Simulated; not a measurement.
## Energy of FrF along an even scaling of the cell

System: FrF (F-43m, 2 atoms in the cell).
Method: DFT PBE, scalar-relativistic, plane waves, PAW, no spin polarisation.

The 7 runs differ only in the geometry, by an even scaling of the cell at fixed fractional positions. The structure was built on a prototype by a generator; it need not be a known phase.

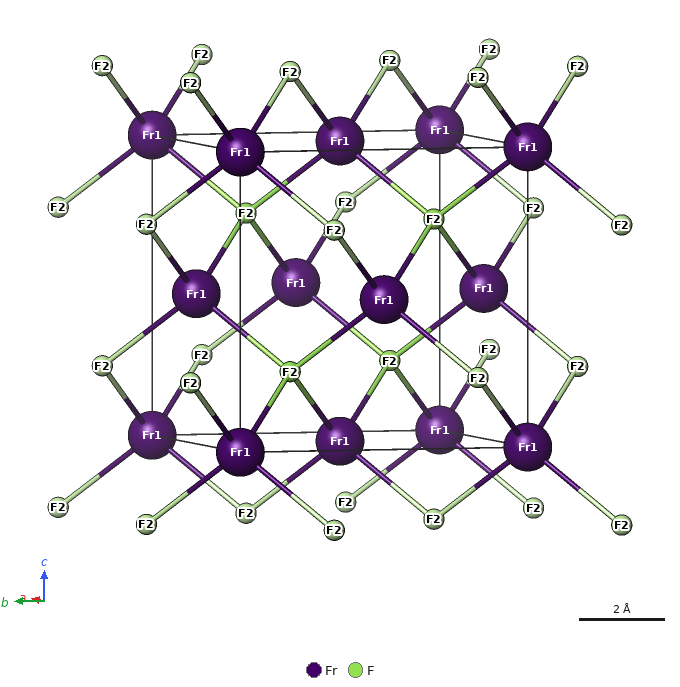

Figure 1. The structure of run 4 (ball-and-stick view of the cell 4 times as large as that of the calculation, set on its symmetry axes, seen at an oblique angle; neighbours outside the cell are drawn fainter; atoms are numbered from 1 in the order of the input).

## Input of run 4
```yaml
crystal:
  lattice:
    - [0.0, 3.5497571273, 3.5497571273]
    - [3.5497571273, 0.0, 3.5497571273]
    - [3.5497571273, 3.5497571273, 0.0]
  atoms:
    - { symbol: Fr, position: [0.0, 0.0, 0.0] }
    - { symbol: F, position: [0.25, 0.25, 0.25] }
basis:
  ecutwfc: 600
  ecutrho_ratio: 5
kpoints:
  mp_grid: { grid: [4, 4, 4] }
hamiltonian:
  xc: pbe
scf:
  occupations: { method: gaussian, width: 0.05 }
output:
  forces: true
  stress: true
  eigenvalues: true
```

Command:
```bash
dft run input.yaml --threads 4 --pin off --max-ram 9216MiB --backend cpu --events-out ev --progress --plain --runs-dir out
```

Lattice vectors (Å) and fractional positions of run 4:
```
   0.000000    3.549757    3.549757
   3.549757    0.000000    3.549757
   3.549757    3.549757    0.000000
Fr  0.000000  0.000000  0.000000
F   0.250000  0.250000  0.250000
```

Run 3 differs from it as follows:
```diff
-    - [0.0, 3.5497571273, 3.5497571273]
-    - [3.5497571273, 0.0, 3.5497571273]
-    - [3.5497571273, 3.5497571273, 0.0]
+    - [0.0, 3.4895801269, 3.4895801269]
+    - [3.4895801269, 0.0, 3.4895801269]
+    - [3.4895801269, 3.4895801269, 0.0]
```

## Results, with one run withheld

| run | volume per atom (Å³) | free energy per atom, from the lowest run given (meV) | pressure (GPa) | gap on the mesh (eV) |
| --- | --- | --- | --- | --- |
| 1 | 39.412 | 0.00 | 0.01 | 3.99 |
| 2 | 40.369 | 0.93 | −0.31 | 3.95 |
| 3 | 42.493 | ? | ? | ? |
| 4 | 44.730 | 24.28 | −1.30 | 3.78 |
| 5 | 47.084 | 45.82 | −1.61 | 3.69 |
| 6 | 49.562 | 72.63 | −1.84 | 3.60 |
| 7 | 50.192 | 79.96 | −1.88 | 3.58 |

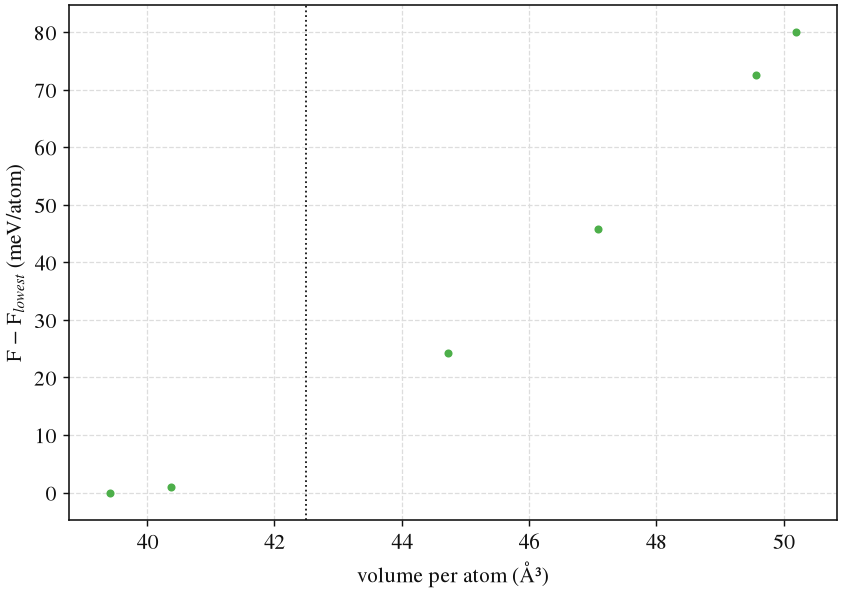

Figure 2. Free energy per atom of the runs given; the dotted line marks run 3.

Estimate the energy of run 3 from the others.

A cubic polynomial in V^(−2/3) (the Birch–Murnaghan form), fitted to the 6 runs given, misses them by at most 0.01 meV per atom. With x = V^(−2/3) − 0.07916 Å⁻², it reads F = 25.669 − 7036.6 x + 4.6335e+05 x² + 2.6108e+06 x³ (meV per atom). At run 3 it gives 8.96 meV per atom, and the run itself gives 8.96. The slope of the fit gives a pressure −dF/dV of −0.87 GPa there, and the run prints −0.87 GPa. The fit has its minimum at 39.431 Å³ per atom, where V d²F/dV² gives 14 GPa: the bulk modulus at this level, since symmetry fixes the shape and the positions. The gap on the mesh goes, without turning, from 3.99 eV in run 1 to 3.58 eV in run 7; run 3 has 3.87 eV. These are gaps of this functional on this mesh, which can miss the band edges; they aren't the measured gap.

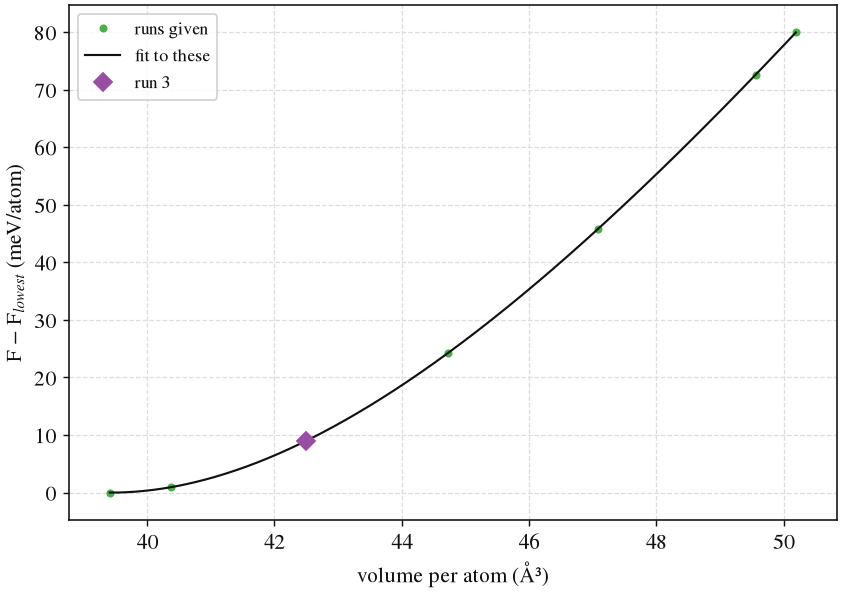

Figure 3. The fit and the withheld run.

## Output, shortened to warnings, some set-up lines, iterations and results (run 3)
```
Basis set: ecut = 600 eV, 2741 PW (Γ), exchange–correlation on 90×90×90 points (8 copies of the dense FFT grid, shifted against one another)
Symmetry: 24 space group operations
k-points: 8 of 64 (time reversal used)
Initial density: superposition of atomic densities (chi_scale 0.1, normalization cell, long waves kept (reshape's long-wave potential 0.00 eV rms))
[...]
SCF iter   1: F=—  HF=-15534.410910 eV  |F-HF|=—  |Δ(HF+E_count)|=         —  Δρ=2.81e-1  dr2=7.11e1  ethr=3.10e-3  ⟨swp⟩=6.0  Hψ=812  notcnv=0
SCF iter   2: F=—  HF=-15525.792469 eV  |F-HF|=—  |Δ(HF+E_count)|=    8.62e0  Δρ=1.14e-1  dr2=4.83e0  ethr=3.10e-3  ⟨swp⟩=4.0  Hψ=428  notcnv=0
SCF iter   3: F=—  HF=-15524.859717 eV  |F-HF|=—  |Δ(HF+E_count)|=   9.33e-1  Δρ=3.38e-2  dr2=8.50e-1  ethr=3.10e-3  ⟨swp⟩=2.6  Hψ=267  notcnv=0
SCF iter   4: F=—  HF=-15524.751458 eV  |F-HF|=—  |Δ(HF+E_count)|=   1.08e-1  Δρ=8.39e-3  dr2=1.09e-1  ethr=3.10e-3  ⟨swp⟩=2.1  Hψ=249  notcnv=0
SCF iter   5: F=—  HF=-15524.740364 eV  |F-HF|=—  |Δ(HF+E_count)|=   1.11e-2  Δρ=3.04e-3  dr2=1.09e-2  ethr=4.21e-4  ⟨swp⟩=3.0  Hψ=245  notcnv=0
SCF iter   6: F=—  HF=-15524.737384 eV  |F-HF|=—  |Δ(HF+E_count)|=   2.98e-3  Δρ=7.74e-4  dr2=7.89e-4  ethr=4.19e-5  ⟨swp⟩=2.0  Hψ=240  notcnv=0
SCF iter   7: F=—  HF=-15524.737138 eV  |F-HF|=—  |Δ(HF+E_count)|=   2.46e-4  Δρ=1.06e-4  dr2=1.35e-5  ethr=3.04e-6  ⟨swp⟩=2.0  Hψ=160  notcnv=0
SCF iter   8: F=—  HF=-15524.737176 eV  |F-HF|=—  |Δ(HF+E_count)|=   3.80e-5  Δρ=4.99e-5  dr2=2.52e-6  ethr=5.17e-8  ⟨swp⟩=2.5  Hψ=234  notcnv=0
SCF iter   9: F=—  HF=-15524.737175 eV  |F-HF|=—  |Δ(HF+E_count)|=   6.94e-7  Δρ=1.17e-5  dr2=1.42e-7  ethr=9.69e-9  ⟨swp⟩=2.0  Hψ=160  notcnv=0
SCF iter  10: F=-15524.737175 eV  HF=-15524.737175 eV  |F-HF|=6.00e-10  |Δ(HF+E_count)|=   3.70e-8  Δρ=1.54e-6  dr2=8.54e-10  ethr=3.85e-10  ⟨swp⟩=6.6  Hψ=706  notcnv=0
SCF 1 converged in 10 iterations: F = -15524.737175 eV  dr2 = 8.54e-10
SCF converged after 10 iterations
Free energy (F): -15524.737175 eV
Harris-Foulkes:  -15524.737175 eV  (|F-HF|=6.00e-10)
Internal energy: -15524.737175 eV  (E = F + TS)
E sigma→0 (E₀):  -15524.737175 eV
Fermi energy:    3.587374 eV
--- Per-component energies (eV) ---
  E_band       = -562.126795
  E_kinetic    = 464.490981
  E_local      = -3675.568513  (includes V_loc(G=0)·N_el)
  E_nonlocal   = 434.971780
  E_hartree    = 1479.942074
  E_xc         = -665.656144
  E_vxc        = -271.640151  (∫ρ·V_xc dr)
  E_paw        = -11403.630666  (= ΣΔE_a)
  E_vpaw       = -474.266305  (= ΣTr[D̂ρ^β])
  E_aug_tail   = 0.000252  (compensation charges beyond the density's cutoff)
  E_ewald      = -2159.286940
  E_smearing   = -0.000000  (= −TS)
  E_closure    = -0.000000  (closes the sum)
  Σ components = -15524.737175   (vs F -15524.737175, Δ=0.00e0)
--- Forces (eV/Å), atoms counted from 1 ---
  atom   1  Fr     0.00000000    -0.00000000     0.00000000
  atom   2  F     -0.00000000    -0.00000000     0.00000000
  max |Σ_I F_I| component: 2.31e-17 eV/Å
--- Stress (GPa, compression-positive) ---
       -0.871792      -0.000000      -0.000000
        0.000000      -0.871792       0.000000
       -0.000000       0.000000      -0.871792
  P = ⅓ Tr σ = -0.8718 GPa (-8.718 kbar)
```

Notes: Spin–orbit coupling is left out, which matters for Fr.

Time and hardware: 7 timed runs behind this (PBE single point; inputs of 2 atoms) took 1.2 to 1.5 s of wall time each (median 1.4 s), on 4 threads of Intel Xeon Platinum 8259CL (Skylake/Cascade Lake). The hosts were shared, so the times are rough. The program was a development build.
